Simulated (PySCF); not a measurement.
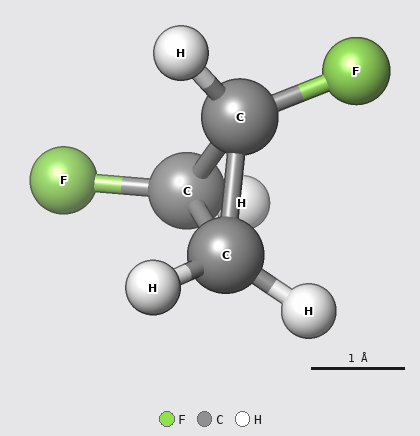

Fig. 1: The input geometry (ball-and-stick view, seen at a tilt).

**Geometry relaxation of C₃H₄F₂**

System: C₃H₄F₂.
Method: PBE0-D3(BJ)/def2-SVP geometry optimisation, gas phase (PySCF 2.14.0).

### Input file
```
{"job": {"xc": "PBE0", "basis": "def2-SVP", "d3": "d3bj", "grid": 1, "shake": 0.01, "kind": "geom"}, "charge": 0, "multiplicity": 1}
F     -0.430520     1.026190     1.585570
C     -0.323700     0.736310     0.261750
C     -0.583890    -0.677390    -0.169540
C      0.864500    -0.126360    -0.131310
F      1.447450     0.130000    -1.319830
H     -0.623540     1.575680    -0.363950
H     -0.822250    -1.396100     0.596550
H     -1.011500    -0.825450    -1.126870
H      1.541270    -0.460030     0.633890
```

The first line tells a small driver script what to run in PySCF; the rest is the geometry in Å.

Command:
```bash
OMP_NUM_THREADS=1 python <driver script> task.json out
```

### The program's output
```
step   0  E = -315.79347819  max force = 0.049883
step   1  E = -315.77830787  max force = 0.047068
step   2  E = -315.78990369  max force = 0.028869
step   3  E = -315.79653097  max force = 0.010944
step   4  E = -315.79716161  max force = 0.004512
step   5  E = -315.79727202  max force = 0.001055
step   6  E = -315.79729433  max force = 0.001050
step   7  E = -315.79730412  max force = 0.000927
step   8  E = -315.79730739  max force = 0.000371
optimisation converged
```

### Trajectory as extended XYZ (Å, eV, eV/Å), 9 frames, from step=0 to step=8
```
9
Properties=species:S:1:pos:R:3:forces:R:3 step=0 energy=-8593.17824
F    -0.4305    1.0262    1.5856   -0.1450  -0.0625  -0.1055
C    -0.3237    0.7363    0.2617    0.9677  -0.7721   0.3904
C    -0.5839   -0.6774   -0.1695    1.9099   1.0311   1.0063
C     0.8645   -0.1264   -0.1313   -2.5651   0.5135  -0.6915
F     1.4474    0.1300   -1.3198    0.1941   0.0152  -0.0663
H    -0.6235    1.5757   -0.3639    0.0090   0.0740  -0.2851
H    -0.8223   -1.3961    0.5966   -0.2428  -0.3672   0.3948
H    -1.0115   -0.8255   -1.1269   -0.5471  -0.2051  -1.1852
H     1.5413   -0.4600    0.6339    0.4193  -0.2270   0.5422
9
Properties=species:S:1:pos:R:3:forces:R:3 step=1 energy=-8592.76543
F    -0.4323   -1.7151    0.7944    0.2282  -0.3795   0.4582
C    -0.2188   -0.7839   -0.1487   -2.2686   0.4619   0.0430
C     0.8355    0.2432   -0.0186    1.6359  -1.9811  -0.5767
C    -0.6174    0.6239    0.1751    2.4204   0.8570   0.8506
F    -1.0775    1.4843   -0.7308   -0.9912   0.0897  -0.8336
H    -0.5864   -1.1212   -1.1220    0.3997  -0.0487  -0.2747
H     1.5345   -0.0025    0.8083   -0.5180   0.7299  -0.0355
H     1.3824    0.2590   -0.9895   -0.4208   0.9512   0.5033
H    -0.7706    1.0033    1.2009   -0.4855  -0.6805  -0.1346
9
Properties=species:S:1:pos:R:3:forces:R:3 step=2 energy=-8593.08097
F    -0.4697   -1.7113    0.7991    0.1113  -0.1650   0.0895
C    -0.2554   -0.7737   -0.1518   -1.0499   0.2117   0.6079
C     0.8701    0.2032   -0.0140    0.2741  -1.1857  -0.9833
C    -0.5712    0.6367    0.1790    1.4845   0.5643   0.1108
F    -1.1268    1.4333   -0.7564   -0.1926  -0.0467  -0.0728
H    -0.6100   -1.0960   -1.1386    0.3408  -0.0239  -0.0728
H     1.5605    0.0340    0.8207   -0.3338   0.3498   0.1984
H     1.3984    0.2856   -0.9750   -0.1555   0.6414   0.1615
H    -0.7466    0.9792    1.2062   -0.4788  -0.3459  -0.0391
9
Properties=species:S:1:pos:R:3:forces:R:3 step=3 energy=-8593.26131
F    -0.4978   -1.7132    0.8460    0.0283   0.3964  -0.2800
C    -0.3061   -0.7780   -0.1265    0.2609  -0.3836  -0.1731
C     0.8837    0.1501   -0.0518   -0.4822  -0.4486  -0.0012
C    -0.5120    0.6437    0.1753    0.2136   0.5628  -0.0684
F    -1.0642    1.4606   -0.7613   -0.0315  -0.2765   0.2083
H    -0.5980   -1.1214   -1.1263   -0.0245  -0.0733   0.0817
H     1.5417    0.0637    0.8047    0.1412   0.0356   0.3390
H     1.3816    0.3781   -0.9899    0.0264   0.0946  -0.2417
H    -0.7794    0.9073    1.1990   -0.1322   0.0926   0.1354
9
Properties=species:S:1:pos:R:3:forces:R:3 step=4 energy=-8593.27847
F    -0.5077   -1.6970    0.8335    0.0247   0.0190   0.0016
C    -0.3020   -0.7751   -0.1361    0.1605  -0.0925   0.0743
C     0.8880    0.1369   -0.0521    0.0352  -0.0700  -0.0634
C    -0.4948    0.6543    0.1789   -0.2320   0.0351   0.0106
F    -1.0898    1.4357   -0.7527    0.0956   0.0863  -0.0099
H    -0.5957   -1.1229   -1.1319   -0.0556   0.0032   0.0017
H     1.5429    0.0651    0.8207   -0.0263  -0.0044  -0.0011
H     1.3849    0.3757   -0.9956    0.0055   0.0285  -0.0071
H    -0.7761    0.9182    1.2044   -0.0078  -0.0052  -0.0068
9
Properties=species:S:1:pos:R:3:forces:R:3 step=5 energy=-8593.28147
F    -0.4988   -1.6975    0.8375    0.0041   0.0085   0.0275
C    -0.2994   -0.7796   -0.1357    0.0527   0.0187  -0.0543
C     0.8860    0.1353   -0.0544    0.0004  -0.0288   0.0070
C    -0.5003    0.6529    0.1767   -0.0334   0.0392   0.0459
F    -1.0768    1.4519   -0.7516    0.0352  -0.0287  -0.0105
H    -0.6001   -1.1306   -1.1286   -0.0258  -0.0085   0.0028
H     1.5393    0.0632    0.8200   -0.0208  -0.0047  -0.0213
H     1.3825    0.3805   -0.9974   -0.0120   0.0141   0.0164
H    -0.7831    0.9149    1.2026   -0.0004  -0.0099  -0.0134
9
Properties=species:S:1:pos:R:3:forces:R:3 step=6 energy=-8593.28208
F    -0.4955   -1.6963    0.8390    0.0061  -0.0041   0.0270
C    -0.2985   -0.7801   -0.1361    0.0148   0.0181  -0.0540
C     0.8853    0.1350   -0.0548   -0.0022  -0.0195   0.0286
C    -0.5007    0.6524    0.1786    0.0224   0.0091  -0.0016
F    -1.0683    1.4501   -0.7556   -0.0142  -0.0030  -0.0015
H    -0.6051   -1.1310   -1.1276   -0.0123  -0.0066   0.0097
H     1.5384    0.0609    0.8188    0.0011  -0.0142  -0.0048
H     1.3799    0.3866   -0.9968   -0.0069   0.0129   0.0079
H    -0.7861    0.9134    1.2036   -0.0088   0.0074  -0.0113
9
Properties=species:S:1:pos:R:3:forces:R:3 step=7 energy=-8593.28235
F    -0.4906   -1.6941    0.8413    0.0016  -0.0036   0.0163
C    -0.2971   -0.7800   -0.1372   -0.0216   0.0163  -0.0476
C     0.8857    0.1343   -0.0550   -0.0092   0.0071   0.0125
C    -0.5001    0.6531    0.1778    0.0230  -0.0212   0.0191
F    -1.0670    1.4500   -0.7571   -0.0070  -0.0013  -0.0109
H    -0.6097   -1.1324   -1.1263    0.0018  -0.0080   0.0067
H     1.5369    0.0537    0.8187    0.0134  -0.0016   0.0049
H     1.3799    0.3928   -0.9949    0.0055   0.0004  -0.0030
H    -0.7886    0.9134    1.2018   -0.0074   0.0118   0.0020
9
Properties=species:S:1:pos:R:3:forces:R:3 step=8 energy=-8593.28244
F    -0.4893   -1.6937    0.8415   -0.0011  -0.0004   0.0066
C    -0.2974   -0.7797   -0.1379   -0.0105   0.0058  -0.0129
C     0.8857    0.1342   -0.0548   -0.0051   0.0092   0.0055
C    -0.4999    0.6532    0.1784    0.0139  -0.0191   0.0089
F    -1.0665    1.4490   -0.7579   -0.0038   0.0050  -0.0080
H    -0.6112   -1.1328   -1.1263    0.0026  -0.0044   0.0022
H     1.5377    0.0520    0.8186    0.0048  -0.0023   0.0006
H     1.3801    0.3944   -0.9943    0.0034   0.0000  -0.0020
H    -0.7897    0.9144    1.2019   -0.0041   0.0061  -0.0009
```

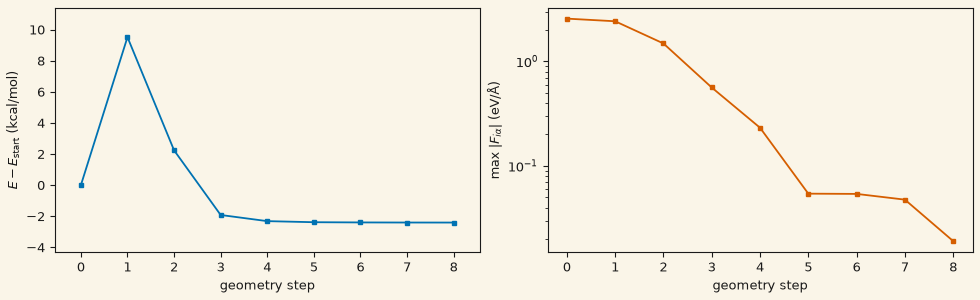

Fig. 2: Progress of the relaxation, step by step (steps are counted from 0).

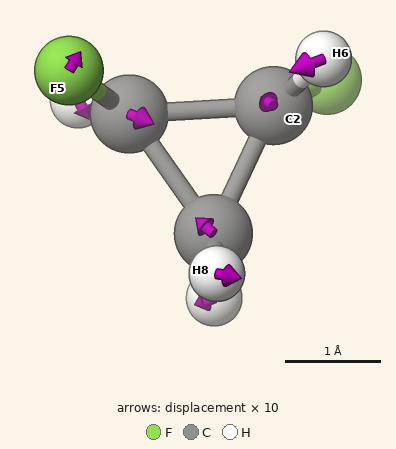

Fig. 3: The starting structure with the displacements as pink arrows, magnified 10 times (ball-and-stick view, seen at a tilt). The two geometries are laid on each other by the best rigid fit. After 8 geometry steps the energy has fallen by 2.40 kcal/mol. The largest force component goes from 2.6 to 0.019 eV/Å. H6 moves most after the best rigid fit: 0.043 Å. Largest moves by element: H 0.043 Å, C 0.033 Å, F 0.025 Å. Distances before and after: C3–C4 1.550 → 1.498 Å, C2–C4 1.520 → 1.481 Å, C3–H8 1.059 → 1.093 Å, C4–H9 1.075 → 1.095 Å. Among the angles that change: F1–C2–C4 115.7° → 118.6°, C3–C2–H6 120.9° → 118.2°, C4–C2–H6 120.3° → 117.7°. (Atoms are counted from 1 in the order of the input.)

### Summary

- outcome: converged
- total energy: −315.797307 hartree
- dipole moment: 1.03 D
- point group: C2
- hardware: 1 CPU thread, shared host
- wall time: 21 s
- peak memory: 0.37 GiB

Hardware used: one thread of Arm Neoverse V1. The machine was shared with other jobs.
